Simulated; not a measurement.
# Mn4Zn, from a guessed structure to a relaxed one, part 2 of 2

Starting from a made-up structure for Mn4Zn, the aim is the relaxed cell, its shortest contacts and, where a second run follows, its electronic structure.

DFT, PBEsol, plane-wave PAW, files of the set soft_1, scalar-relativistic, ferromagnetic start, cell and ions relaxed at zero pressure; PAW set soft_1 (the session's first sound run).

So far: The starting structure; Relaxing cell and atoms. The relaxed cell has a = 2.483, c = 30.573 Å (conventional setting).

## 3. Electronic structure of the relaxed cell

A second self-consistent run takes a narrower smearing and the mesh shown in its input; the bands follow along the standard path of the relaxed lattice.

This step: DFT, PBEsol, plane-wave PAW, files of the set soft_1, scalar-relativistic, no spin, bands and density of states at the relaxed cell; PAW set soft_1.

Contents of input.yaml:

```yaml
crystal:
  lattice:
    - [1.2416306843, 0.7168558097, 10.1909967926]
    - [-1.2416306843, 0.7168558097, 10.1909967926]
    - [0.0, -1.4337116198, 10.1909967926]
  atoms:
    - { symbol: Zn, position: [0.0, 0.0, 0.0] }
    - { symbol: Mn, position: [0.4050680503, 0.4050680503, 0.4050680503] }
    - { symbol: Mn, position: [0.7994671182, 0.7994671182, 0.7994671182] }
    - { symbol: Mn, position: [0.2005328818, 0.2005328818, 0.2005328818] }
    - { symbol: Mn, position: [0.5949319497, 0.5949319497, 0.5949319497] }
kpoints:
  mp_grid: { grid: [14, 14, 14] }
  band_path:
    path:
      - [[0.0, 0.0, 0.0], [0.5, 0.0, 0.0], [0.5, 0.16996534, -0.16996534]]
      - [[0.83003466, 0.5, 0.16996534], [0.5, 0.5, 0.5], [0.0, 0.0, 0.0], [0.33498267, 0.0, -0.33498267]]
      - [[0.66501733, 0.33498267, 0.0], [0.5, 0.5, 0.0], [0.66501733, 0.66501733, 0.16996534], [0.5, 0.5, 0.5]]
      - [[0.5, 0.0, 0.0], [0.83003466, 0.33498267, 0.33498267]]
    npoints: 8
scf:
  occupations: { method: fermi_dirac, width: 0.03 }
  n_extra_bands: 9
hamiltonian:
  xc: pbesol
  pseudopotentials: { kind: paw, paw: { folder: soft_1 }, xc_functional: pbe }
output:
  forces: true
  stress: true
  write_bands: true
  dos: { projected: true }
  write_density: true
  write_potential: true
  elf: true
  volumetric_format: npy
```

Started as:

```console
$ dft run input.yaml --threads 4 --pin off --max-ram 8192MiB --backend cpu --events-out ev --progress --plain --runs-dir out
```

Numbers of over 12 decimals in the logs are rounded to 6 here.

The program printed:

```text
[...]
Crystal: 5 atoms, lattice volume = 54.424 Å³
Basis set: ecut = 420 eV, 1019 PW (Γ), FFT grids on a1−a2, a2, −a2+a3, exchange–correlation on 36×144×36 points (8 copies of the dense FFT grid, shifted against one another)
Bands: 45, of which v1, the nominal top of the filled ones, is band 36 counted from 1 (35 counted from 0)
Symmetry: 12 space group operations
[...]
k-points: 288 of 2744
[...]
SCF iter   1: F=—  HF=-18763.886364 eV  |F-HF|=—  |Δ(HF+E_count)|=         —  Δρ=3.73e-1  dr2=2.72e2  ethr=3.10e-3  ⟨swp⟩=6.8  Hψ=50473  notcnv=0
[...]
SCF iter  16: F=-18755.710443 eV  HF=-18755.710443 eV  |F-HF|=2.75e-8  |Δ(HF+E_count)|=   1.69e-7  Δρ=9.05e-6  dr2=2.93e-8  ethr=1.39e-10  ⟨swp⟩=12.1  Hψ=96741  notcnv=0
SCF 1 converged in 16 iterations: F = -18755.710443 eV  dr2 = 2.93e-8
[...]
NSCF: frozen V_eff on 76 k-points
SCF converged after 16 iterations
Free energy (F): -18755.710443 eV
[...]
Internal energy: -18755.695712 eV  (E = F + TS)
E sigma→0 (E₀):  -18755.703078 eV
Entropy (-TS):   -0.014731 eV (-2.946 meV/atom)
Fermi energy:    18.907979 eV
[...]
--- Forces (eV/Å), atoms counted from 1 ---
  atom   1  Zn     0.00000000     0.00000000     0.00000000
  atom   2  Mn    -0.00000000     0.00000000    -0.02161090
  atom   3  Mn     0.00000000    -0.00000000     0.03753796
  atom   4  Mn    -0.00000000     0.00000000    -0.03753796
  atom   5  Mn     0.00000000    -0.00000000     0.02161090
  max |Σ_I F_I| component: 9.25e-18 eV/Å
--- Stress (GPa, compression-positive) ---
       -0.211379       0.000000      -0.000000
        0.000000      -0.211379      -0.000000
       -0.000000      -0.000000       0.424064
  P = ⅓ Tr σ = 0.0004 GPa (0.004 kbar)
--- Band table (eV; the first three rows and the last of 288) ---
  k-point 0: bands = [... 32 lower, 17.9433, 17.9433, 18.0842, 18.0842, 18.1670, 18.7205, 19.4627, 19.4627, ... 5 higher]
  k-point 1: bands = [... 32 lower, 17.8723, 18.0280, 18.0418, 18.1592, 18.1799, 18.4835, 19.3218, 19.3400, ... 5 higher]
  k-point 2: bands = [... 32 lower, 18.0071, 18.0148, 18.1166, 18.3001, 18.3604, 18.4554, 19.0745, 19.2304, ... 5 higher]
  k-point 287: bands = [... 32 lower, 17.9319, 17.9319, 18.0412, 18.1003, 18.1003, 19.1977, 19.4707, 19.4707, ... 5 higher]
```

Run time: 21 s. Hardware: 4 threads of Arm Neoverse V2, shared host; peak memory 0.77 GiB.

Reading the cycles: dr2 is the Hartree energy of the density residual (eV), the measure of convergence; HF is the Harris–Foulkes estimate of the energy, which meets the free energy F at convergence.

This step gave:

```yaml
free_energy: -18755.7104 eV
energy_at_zero_smearing: -18755.7031 eV
smearing_term_ts: 0.01473 eV
fermi_energy: 18.91 eV
pressure: 4.35e-4 GPa
```

bands.tsv at the labelled points (eV, zero at the Fermi level; the bands that come nearest the Fermi level along the path):

```
point  band 32  band 33  band 34  band 35  band 36  band 37  band 38  band 39
    Γ    -1.11    -0.96    -0.96    -0.82    -0.82    -0.74    -0.19     0.55
    L    -1.05    -0.55    -0.42     0.41     0.62     0.96     1.61     1.77
   B1    -1.61    -1.50    -1.43     0.11     0.59     0.62     0.74     0.89
    B    -1.61    -1.50    -1.43     0.11     0.59     0.62     0.74     0.89
    Z    -1.12    -0.98    -0.98    -0.87    -0.81    -0.81     0.29     0.56
    Γ    -1.11    -0.96    -0.96    -0.82    -0.82    -0.74    -0.19     0.55
    X    -1.61    -1.49    -1.45     0.11     0.58     0.63     0.72     0.90
    Q    -1.61    -1.49    -1.45     0.11     0.58     0.63     0.72     0.90
    F    -0.87    -0.84    -0.51    -0.17     0.90     1.64     1.77     1.77
   P1    -0.95    -0.74    -0.52    -0.03     0.91     1.34     1.64     1.77
    Z    -1.12    -0.98    -0.98    -0.87    -0.81    -0.81     0.29     0.56
    L    -1.05    -0.55    -0.42     0.41     0.62     0.96     1.61     1.77
    P    -0.95    -0.74    -0.52    -0.03     0.91     1.34     1.64     1.77
```

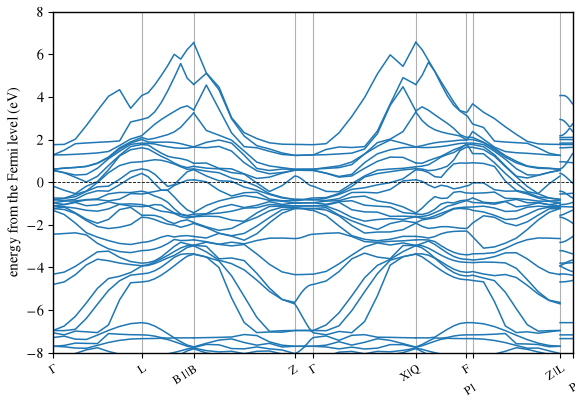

Bands along the path. 16 bands lie wholly below the window drawn.

Counts of states for the cell as run, both spins, by energy window (eV from the Fermi level):

```csv
from,to,total
-8,-7,7.22
-7,-6,1.34
-6,-5,0.92
-5,-4,2.80
-4,-3,5.39
-3,-2,5.03
-2,-1,7.24
-1,0,7.30
0,1,6.08
```

Below -8 eV lie 34.7 more states.

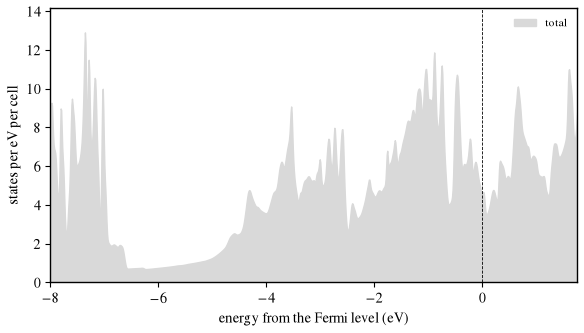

Total density of states, smoothed over about 0.04 eV.

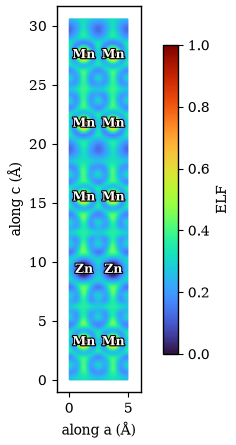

ELF in the ac plane of the conventional cell at fractional y = 0.000, with atoms of Zn and Mn within 0.2 Å of it. It is the smooth field of the valence electrons, not physical close to the nuclei. The map starts off the cell's origin, so that atoms lie inside it.

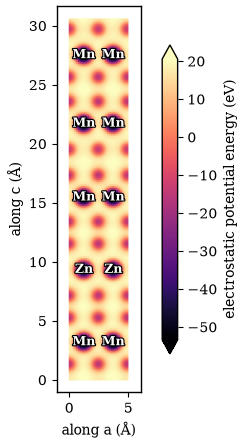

Electrostatic potential energy in the ac plane of the conventional cell at fractional y = 0.000, with atoms of Zn and Mn within 0.2 Å of it. With pseudopotentials it is smooth inside the atoms' cores, unlike the true potential. The map starts off the cell's origin, so that atoms lie inside it.

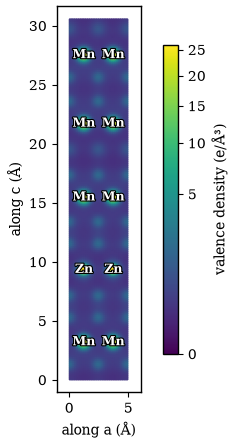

Valence density in the ac plane of the conventional cell at fractional y = 0.000, with atoms of Zn and Mn within 0.2 Å of it. It is the smooth field of the valence electrons, not physical close to the nuclei. The map starts off the cell's origin, so that atoms lie inside it. The colour scale is stretched toward low values.

## 4. What came out

| Quantity | Value |
| --- | --- |
| space group, relaxed | R-3m |
| conventional cell | a = 2.483, b = 2.483, c = 30.573 Å; α = 90.0°, β = 90.0°, γ = 120.0° |
| volume per atom | 10.88 Å³ (guess 11.41) |
| total moment | 0.00 μB in the cell of 5 atoms |

Mn4Zn relaxes to R-3m with a = 2.483, b = 2.483 and c = 30.573 Å. The guessed volume was 5 % too large. The space group R-3m was held in the relaxation, so the end point is a stationary structure within it and may be a saddle against distortions or other arrangements. The moments died out from this one start and weren't seeded again at the relaxed cell. Bands cross the Fermi level, so it is a metal or semimetal at this level. On the 14×14×14 mesh with the narrower smearing (relaxed on 12×12×12) the largest force component is 0.038 eV/Å and the largest stress component is 0.424 GPa, against the relaxation's thresholds of 0.015 eV/Å and 0.05 GPa. The cutoff wasn't tested. No dispersion term is used, so weakly bound directions may come out too long. Nothing here tests whether the compound is stable against decomposition.

[Logs are printed without paths, hosts, clocks, repeated set-up lines and the standing remarks that a program may print on its own settings, such as how far it seeks lower states.]

[Hosts, paths, dates, database ids (printed as entryN), source tags and the programs' standing remarks are cut or masked in the printed files.]
